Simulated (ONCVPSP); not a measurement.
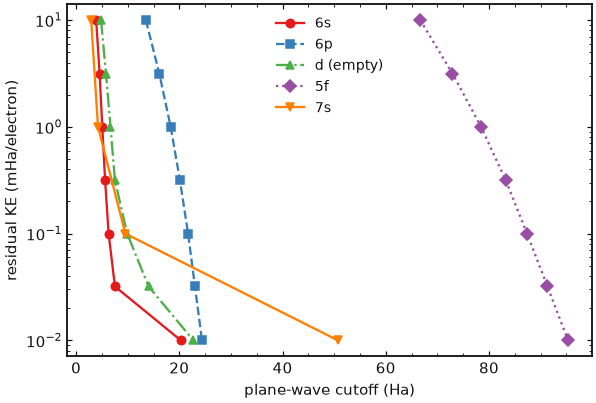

Residual kinetic energy of the pseudo-waves (the first of each channel, and further valence shells) beyond the plane-wave cutoff, as the generator prints it.

No (Z = 102), optimised norm-conserving Vanderbilt (ONCV), made with ONCVPSP 4.0.1 (PW91, scalar-relativistic). Core [Xe] 4f14 5d10, reference 5f14 6s2 6p6 7s2. Waves: 6s+7s: rc 2.30 bohr, ncon 4, nbas 9, qcut 4.2 1/bohr, 2 projectors; 6p: rc 1.85 bohr, ncon 4, nbas 8, qcut 7.2 1/bohr, 2 projectors, debl 1.4 Ha; d scattering state at 0.22 Ha: rc 2.35 bohr, ncon 5, nbas 9, qcut 3.8 1/bohr, 2 projectors, debl 3.3 Ha; 5f: rc 1.25 bohr, ncon 5, nbas 10, qcut 14 1/bohr, 1 projector. Local part: polynomial inside 1.00 bohr (lpopt 2, dvloc0 3 Ha). Core correction: none.

In the d channel the program set the typed energies aside and used 0.050, 3.350 Ha.

Q: Which wave is the hardest at 1 mHa per electron, and which settings govern it?

A: 5f, with rc = 1.25 bohr and qcut = 14 1/bohr. The optimisation minimises, but can't always remove, the kinetic energy above qcut²/2 = 98.0 Ha, and a larger rc would as a rule soften the wave at some cost in transferability.

Q: Which cutoffs does the potential need for its occupied states?

A: 78 Ha for 1 mHa and 87 Ha for 0.1 mHa per electron. The first is set by 5f.

Q: At which cutoff does each wave reach 1 mHa per electron?

A: 5f: 78 Ha; 6p: 18 Ha; d (empty): 6.7 Ha; 6s: 5.1 Ha; 7s: 4.2 Ha.

Time and hardware: the ONCVPSP run behind this needed 6.9 s of wall time on one thread (processor not recorded).
